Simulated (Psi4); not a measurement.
# Polarizability calculation of C$_{2}$H$_{7}$AlO

System: C$_{2}$H$_{7}$AlO, SMILES [CH3][Al]([CH3])[OH].
Method: PBE0/cc-pVDZ, RKS (Psi4 1.11).

The geometry comes from this level: PBE0-D4/def2-TZVP.

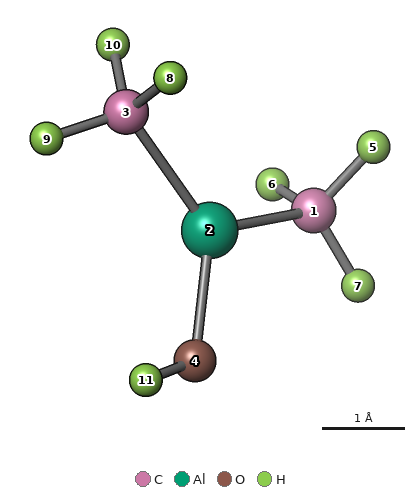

The structure (ball-and-stick view, seen at a tilt; atoms are numbered from 1 in the order of the input). Sticks mark near contacts.

Summary

- outcome: converged
- total energy: −397.846518 hartree
- basis functions: 95
- HOMO: −7.51 eV
- LUMO: 0.18 eV
- dipole moment: 1.34 D
- hardware: 1 thread of AMD EPYC (Zen 3), 24 GiB of memory available, shared host
- wall time: 89 s
- peak memory: 0.93 GiB

The input (calc.in)
```
memory 1600 mb

molecule molecule1 {
  0 1
  C     -0.015900     1.513700    -1.055700
  Al    -0.229400    -0.242300    -0.246600
  C      0.537500    -0.754200     1.475800
  O     -1.135900    -1.369900    -1.148400
  H      1.037800     1.807200    -1.105000
  H     -0.523000     2.283700    -0.464200
  H     -0.425500     1.548200    -2.067700
  H      1.530400    -1.197100     1.337200
  H     -0.068800    -1.495100     2.004500
  H      0.667000     0.108000     2.136200
  H     -1.308600    -2.259500    -0.845500
  symmetry c1
}

set {
  puream true
  scf_type pk
  dft_radial_points 99
  dft_spherical_points 590
}

properties('pbe0/cc-pVDZ', properties=['dipole_polarizabilities'])
print_variables()
```

Launch command:
```bash
psi4 -n 1 calc.in calc.out
```

The program's output
```
Psi4 1.11 release

   => Loading Basis Set <=

    Name: CC-PVDZ
    Role: ORBITAL
    Keyword: BASIS

         ---------------------------------------------------------
                                   SCF
                              RKS Reference
                        1 Threads,   1525 MiB Core
         ---------------------------------------------------------

  ==> Geometry <==

    Molecular point group: c1
    Full point group: C1

    Geometry (in Angstrom), charge = 0, multiplicity = 1:

       Center              X                  Y                   Z               Mass
    ------------   -----------------  -----------------  -----------------  -----------------
         C            0.216198987555     1.764046194428    -0.799352537618    12.000000000000
         AL           0.002698987555     0.008046194428     0.009747462382    26.981538530000
         C            0.769598987555    -0.503853805572     1.732147462382    12.000000000000
         O           -0.903801012445    -1.119553805572    -0.892052537618    15.994914619570
         H            1.269898987555     2.057546194428    -0.848652537618     1.007825032230
         H           -0.290901012445     2.534046194428    -0.207852537618     1.007825032230
         H           -0.193401012445     1.798546194428    -1.811352537618     1.007825032230
         H            1.762498987555    -0.946753805572     1.593547462382     1.007825032230
         H            0.163298987555    -1.244753805572     2.260847462382     1.007825032230
         H            0.899098987555     0.358346194428     2.392547462382     1.007825032230
         H           -1.076501012445    -2.009153805572    -0.589152537618     1.007825032230

  Running in c1 symmetry.

  Rotational constants: A =      0.19935  B =      0.16598  C =      0.09369 [cm^-1]
  Rotational constants: A =   5976.25528  B =   4975.92339  C =   2808.74894 [MHz]
  Nuclear repulsion =  154.609069676539661

  Charge       = 0
  Multiplicity = 1
  Electrons    = 40
  Nalpha       = 20
  Nbeta        = 20

  ==> Algorithm <==

  SCF Algorithm Type is PK.
  DIIS enabled.
  MOM disabled.
  Fractional occupation disabled.
  Guess Type is SAD.
  Energy threshold   = 1.00e-06
  Density threshold  = 1.00e-06
  Integral threshold = 1.00e-12

  ==> Primary Basis <==

  Basis Set: CC-PVDZ
    Blend: CC-PVDZ
    Number of shells: 47
    Number of basis functions: 95
    Number of Cartesian functions: 99
    Spherical Harmonics?: true
    Max angular momentum: 2

  ==> DFT Potential <==

   => LibXC <=

    Version 7.1.2

   => Composite Functional: PBE0 <=

    PBE0 Hyb-GGA Exchange-Correlation Functional

    Deriv               =              1
    GGA                 =           TRUE
    Meta                =          FALSE

    Exchange Hybrid     =           TRUE
    MP2 Hybrid          =          FALSE

   => Exchange Functionals <=

    0.7500   Perdew, Burke & Ernzerhof

   => Exact (HF) Exchange <=

    0.2500               HF

   => Correlation Functionals <=

    1.0000   Perdew, Burke & Ernzerhof

   => LibXC Density Thresholds  <==

    XC_HYB_GGA_XC_PBEH:  1.00E-15

   => Molecular Quadrature <=

    Radial Scheme          =       TREUTLER
    Pruning Scheme         =           NONE
    Nuclear Scheme         =       TREUTLER

    Blocking Scheme        =         OCTREE
    BS radius alpha        =              1
    Pruning alpha          =              1
    Radial Points          =             99
    Spherical Points       =            590
    Total Points           =         609476
    Total Blocks           =           4275
    Max Points             =            256
    Max Functions          =             95
    Weights Tolerance      =       1.00E-15

  ==> Integral Setup <==

  Using in-core PK algorithm.
   Calculation information:
      Number of atoms:                  11
      Number of AO shells:              47
      Number of primitives:            151
      Number of atomic orbitals:        99
      Number of basis functions:        95

      Integral cutoff                 1.00e-12
      Number of threads:                 1

  Performing in-core PK
  Using 20798160 doubles for integral storage.
  We computed 602669 shell quartets total.
  Whereas there are 636756 unique shell quartets.

  ==> DiskJK: Disk-Based J/K Matrices <==

    J tasked:                  Yes
    K tasked:                  Yes
    wK tasked:                  No
    Memory [MiB]:              621
    Schwarz Cutoff:          1E-12

  Cached 33.3% of DFT collocation blocks in 0.417 [GiB].

  Minimum eigenvalue in the overlap matrix is 1.4981681562E-02.
  Reciprocal condition number of the overlap matrix is 2.9002742420E-03.
    Using symmetric orthogonalization.

  ==> Pre-Iterations <==

  SCF Guess: Superposition of Atomic Densities via on-the-fly atomic UHF (no occupation information).

   -------------------------
    Irrep   Nso     Nmo
   -------------------------
     A         95      95
   -------------------------
    Total      95      95
   -------------------------

  ==> Iterations <==

                        Total Energy        Delta E     RMS |[F,P]|

   @RKS iter SAD:  -396.87907412192925   -3.96879e+02   0.00000e+00
   @RKS iter   1:  -397.27610055140758   -3.97026e-01   1.15610e-02 DIIS/ADIIS
   @RKS iter   2:  -396.90565779597392    3.70443e-01   1.46529e-02 DIIS/ADIIS
   @RKS iter   3:  -397.81861001554694   -9.12952e-01   2.66008e-03 DIIS/ADIIS
   @RKS iter   4:  -397.84491851625990   -2.63085e-02   6.02997e-04 DIIS/ADIIS
   @RKS iter   5:  -397.84650811009971   -1.58959e-03   4.85830e-05 DIIS
   @RKS iter   6:  -397.84651744886395   -9.33876e-06   1.30473e-05 DIIS
   @RKS iter   7:  -397.84651820175907   -7.52895e-07   3.39487e-06 DIIS
   @RKS iter   8:  -397.84651825714332   -5.53842e-08   9.58880e-07 DIIS
  Energy and wave function converged.

  ==> Post-Iterations <==

   Electrons on quadrature grid:
      Ntotal   =   39.9999991424 ; deviation = -8.576e-07

    Orbital Energies [Eh]
    ---------------------

    Doubly Occupied:

       1A    -56.145531     2A    -19.186067     3A    -10.201951
       4A    -10.197617     5A     -4.163440     6A     -2.697158
       7A     -2.691998     8A     -2.689356     9A     -0.984355
      10A     -0.696369    11A     -0.686670    12A     -0.498527
      13A     -0.402863    14A     -0.401054    15A     -0.393938
      16A     -0.392446    17A     -0.365982    18A     -0.319541
      19A     -0.318204    20A     -0.275903

    Virtual:

      21A      0.006643    22A      0.026975    23A      0.074337
      24A      0.094866    25A      0.126804    26A      0.138701
      27A      0.145675    28A      0.155782    29A      0.161166
      30A      0.175745    31A      0.205751    32A      0.271923
      33A      0.276185    34A      0.309380    35A      0.325861
      36A      0.349071    37A      0.368983    38A      0.437057
      39A      0.448714    40A      0.513755    41A      0.541212
      42A      0.564518    43A      0.574852    44A      0.595244
      45A      0.663979    46A      0.673877    47A      0.685870
      48A      0.694498    49A      0.700200    50A      0.759467
      51A      0.766032    52A      0.782896    53A      0.793659
      54A      1.017348    55A      1.052637    56A      1.072434
      57A      1.091861    58A      1.101369    59A      1.122965
      60A      1.173535    61A      1.240040    62A      1.353362
      63A      1.401061    64A      1.442464    65A      1.446036
      66A      1.481669    67A      1.583758    68A      1.592845
      69A      1.648525    70A      1.667711    71A      1.675549
      72A      1.683869    73A      1.721380    74A      1.732416
      75A      1.748330    76A      1.794372    77A      1.954864
      78A      2.006383    79A      2.017780    80A      2.129778
      81A      2.136838    82A      2.142056    83A      2.156285
      84A      2.191497    85A      2.456840    86A      2.461269
      87A      2.486245    88A      2.487393    89A      2.492769
      90A      2.498496    91A      2.687253    92A      2.806834
      93A      2.956858    94A      3.015484    95A      3.708963

    Final Occupation by Irrep:
              A
    DOCC [    20 ]
    NA   [    20 ]
    NB   [    20 ]

  @RKS Final Energy:  -397.84651825714332

   => Energetics <=

    Nuclear Repulsion Energy =            154.6090696765396615
    One-Electron Energy =                -855.6611297405243022
    Two-Electron Energy =                 333.8907507035316939
    DFT Exchange-Correlation Energy =     -30.6852088966903622
    Empirical Dispersion Energy =           0.0000000000000000
    VV10 Nonlocal Energy =                  0.0000000000000000
    Total Energy =                       -397.8465182571433161

Computation Completed

Properties will be evaluated at   0.000000,   0.000000,   0.000000 [a0]

Properties computed using the PBE0 density matrix

 Multipole Moments:

 ------------------------------------------------------------------------------------
     Multipole            Electronic (a.u.)      Nuclear  (a.u.)        Total (a.u.)
 ------------------------------------------------------------------------------------

 L = 1.  Multiply by 2.5417464519 to convert [e a0] to [Debye]
 Dipole X            :         -2.1991667            2.3686952            0.1695285
 Dipole Y            :         -2.5835153            2.3756650           -0.2078503
 Dipole Z            :         -2.1474418            2.6021500            0.4547082
 Magnitude           :                                                    0.5279216

 ------------------------------------------------------------------------------------

         ---------------------------------------------------------
                       CPSCF Linear Response Solver
         ---------------------------------------------------------

   ==> Requested Responses <==

    Dipole polarizabilities

   ==> Coupled-Perturbed RKS Solver <==

    Maxiter             =         100
    Convergence         =   1.000E-06
    Number of equations =           3
   -----------------------------------------------------
     Iter   Residual RMS      Max RMS  Remain  Time [s]
   -----------------------------------------------------
    Guess      2.436e+00    2.518e+00       3         5
        1      8.434e-01    1.038e+00       3        11
        2      3.080e-01    3.185e-01       3        16
        3      6.549e-02    7.284e-02       3        21
        4      2.031e-02    2.446e-02       3        26
        5      4.849e-03    5.741e-03       3        31
        6      8.591e-04    9.995e-04       3        37
        7      2.214e-04    3.240e-04       3        42
        8      4.369e-05    4.756e-05       3        47
        9      1.190e-05    1.255e-05       3        52
       10      1.841e-06    2.390e-06       3        58
       11      3.665e-07    4.550e-07       0        63
   -----------------------------------------------------

    Solver has converged.

   ==> Response Properties <==

    => Dipole polarizabilities <=

              X          Y          Z
    ----- ---------- ---------- ----------
      X     42.20668    1.68648    3.69050
      Y      1.68648   50.58106   -4.20790
      Z      3.69050   -4.20790   48.62107

	total time  =         88 seconds =       1.47 minutes

  Variable Map:
  ----------------------------------------------------------------------------
  "CURRENT ENERGY"              =>    -397.846518257143
  "CURRENT REFERENCE ENERGY"    =>    -397.846518257143
  "DD SOLVATION ENERGY"         =>       0.000000000000
  "DFT FUNCTIONAL TOTAL ENERGY" =>    -397.846518257143
  "DFT TOTAL ENERGY"            =>    -397.846518257143
  "DFT VV10 ENERGY"             =>       0.000000000000
  "DFT XC ENERGY"               =>     -30.685208896690
  "DIPOLE POLARIZABILITY XX"    =>      42.206675516525
  "DIPOLE POLARIZABILITY XY"    =>       1.686480504549
  "DIPOLE POLARIZABILITY XZ"    =>       3.690499210063
  "DIPOLE POLARIZABILITY YX"    =>       1.686477755020
  "DIPOLE POLARIZABILITY YY"    =>      50.581056788392
  "DIPOLE POLARIZABILITY YZ"    =>      -4.207898340976
  "DIPOLE POLARIZABILITY ZX"    =>       3.690497100103
  "DIPOLE POLARIZABILITY ZY"    =>      -4.207898844767
  "DIPOLE POLARIZABILITY ZZ"    =>      48.621069751221
  "GRID ELECTRONS ALPHA"        =>      19.999999571175
  "GRID ELECTRONS BETA"         =>      19.999999571175
  "GRID ELECTRONS TOTAL"        =>      39.999999142351
  "NUCLEAR REPULSION ENERGY"    =>     154.609069676540
  "ONE-ELECTRON ENERGY"         =>    -855.661129740524
  "PCM POLARIZATION ENERGY"     =>       0.000000000000
  "PE ENERGY"                   =>       0.000000000000
  "SCF ITERATION ENERGY"        =>    -397.846518257143
  "SCF ITERATIONS"              =>       8.000000000000
  "SCF TOTAL ENERGY"            =>    -397.846518257143
  "TWO-ELECTRON ENERGY"         =>     333.890750703532
  "XC GRID RADIAL POINTS"       =>      99.000000000000
  "XC GRID SPHERICAL POINTS"    =>     590.000000000000
  "XC GRID TOTAL POINTS"        =>  609476.000000000000

  Array Variable Map:
  ----------------------------------------------------------------------------
  "PBE0 DIPOLE"                 =>       0.169528472941 ... 0.454708199569 1 by 3
  "SCF DIPOLE"                  =>       0.169528472941 ... 0.454708199569 1 by 3
  "SCF TOTAL ENERGIES"          =>    -396.879074121929 ... -397.846518257143 1 by 9

    Psi4 run time: 0:01:27.71
```

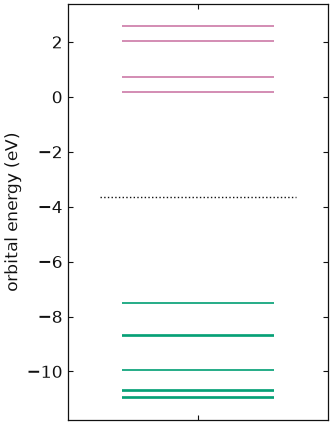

Orbital energies near the frontier; the dotted line parts filled from empty levels, and levels within 0.02 eV of each other stand side by side. Highest filled −7.51 eV, lowest empty 0.18 eV, 7.69 eV apart.
